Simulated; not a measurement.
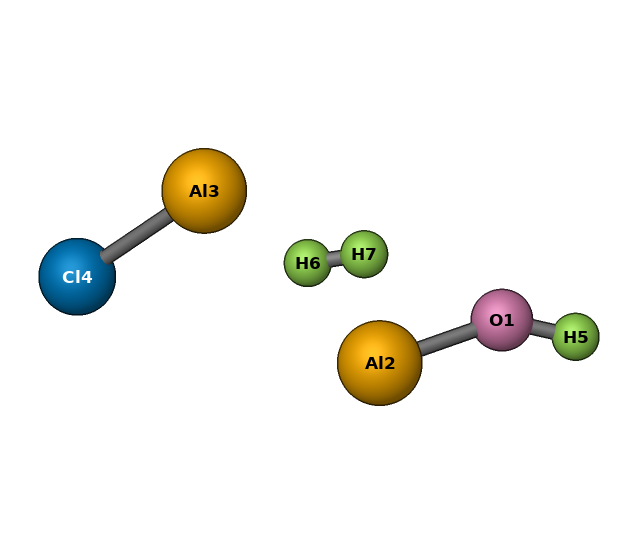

The questions are on Mulliken charges. The geometry was computed by an optimisation with PBE0-D4/def2-TZVP. No frequency run is at hand to confirm it as a minimum. Level of theory: RKS PBE0-D4/def2-TZVP.

List the Mulliken charges.

```json
{"atom": "O1", "value (e)": "−0.54"}
{"atom": "Al2", "value (e)": "0.29"}
{"atom": "Al3", "value (e)": "0.22"}
{"atom": "Cl4", "value (e)": "−0.29"}
{"atom": "H5", "value (e)": "0.31"}
{"atom": "H6", "value (e)": "0.01"}
{"atom": "H7", "value (e)": "0.01"}
```

Mulliken values depend strongly on the basis set and can even reverse the polarity of a bond.

Cost: the PBE0-D4/def2-TZVP run behind this (7 atoms in its input) took 4.4 min of wall time on 2 threads of Arm Neoverse V2. The host was shared with other jobs. The program was a development build.
